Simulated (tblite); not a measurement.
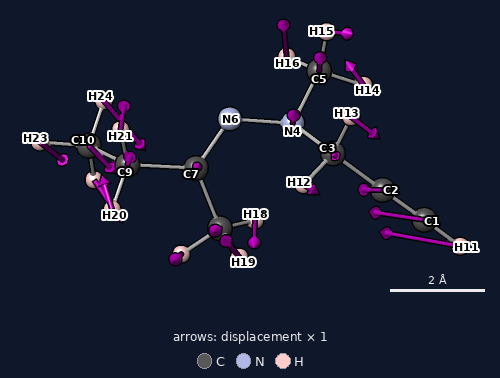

This is a relaxation of C8H14N2. The starting structure is drawn; purple arrows show the displacements, at their true length. The two geometries are superimposed by the best rigid fit.

A ball-and-stick model, seen face on.

The calculation used GFN2-xTB geometry optimisation, gas phase in tblite 0.8.0. 

### What happened in the run?

After 232 geometry steps the energy has fallen by 0.478 eV. An H atom moves most after the best rigid fit: 2.60 Å. By element the largest moves are H 2.60 Å, C 1.88 Å, N 0.69 Å. Some distances before and after: N–N 1.379 → 1.334 Å, C–N 1.297 → 1.267 Å, C–N 1.485 → 1.460 Å, C–C 1.468 → 1.454 Å. Among the angles between lasting bonds that change: N–N–C 117.1° → 131.1°, C–N–N 117.5° → 126.2°, N–C–C 124.9° → 130.0°. Cost: 2.3 s on 1 thread of Arm Neoverse V1, with other jobs on the host.
